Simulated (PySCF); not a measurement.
The calculation's input:

```
{"job": {"kind": "nmr", "xc": "PBE0", "basis": "pcSseg-1"}, "charge": 0, "multiplicity": 1}
N     -2.250289     2.106519    -1.687611
C     -1.488996     1.441588    -1.149134
C     -0.546222     0.589386    -0.490466
C     -0.426224    -0.792568    -1.121297
O      0.209137    -1.712343    -0.284092
N      0.073595     1.007911     0.512522
Si     1.286702     0.353691     1.555001
H      0.197001    -0.703774    -2.018048
H     -1.423872    -1.135164    -1.432720
H     -0.348495    -1.894087     0.480237
H      2.255633    -0.589247     1.006142
H      1.950957     1.585437     1.975995
H      0.506684    -0.256862     2.635743
```

Run with:

```sh
OMP_NUM_THREADS=1 python probes_run.py task.json out
```

Geometry: GFN2-xTB.

Method: PBE0/pcSseg-1, SCF density, gas phase, non-relativistic in PySCF 2.14.0.

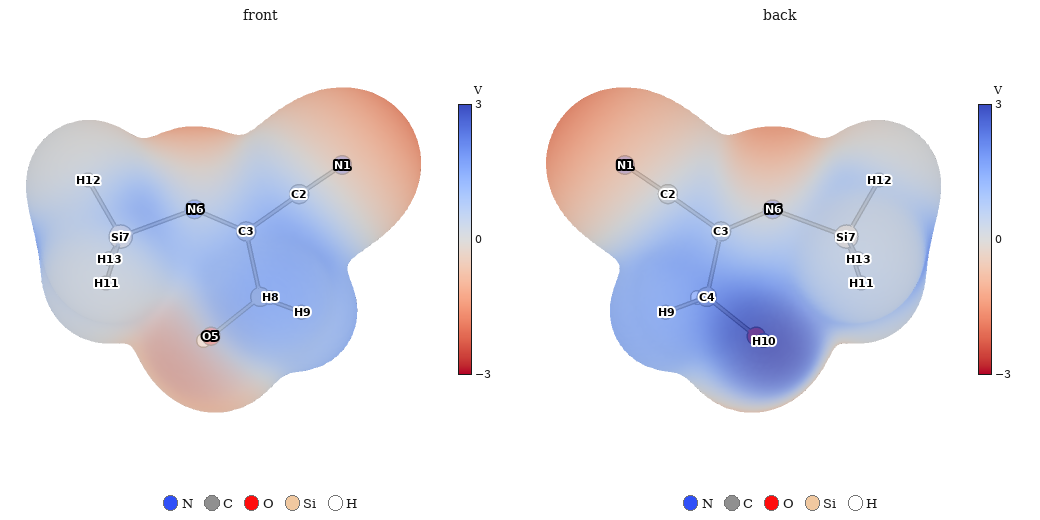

C3H6N2OSi (SMILES N#C/C(CO)=N/[SiH3]). The electrostatic potential painted on the density surface at 0.002 e/bohr³, seen from the front and from behind; red is negative and blue positive.

**Where is the surface potential most negative and most positive?**

The most negative region (about −1.6 V) lies over N1, the most positive (about +2.9 V) over H10. N1 is a likely acceptor of a hydrogen bond.

Cost: the PBE0/pcSseg-1 NMR shielding run behind this (13 atoms in its input) took 40 s of wall time on one thread of Intel Xeon at 2.7 GHz, with a peak memory of 0.74 GiB. The host was shared with other jobs, which can slow a run.
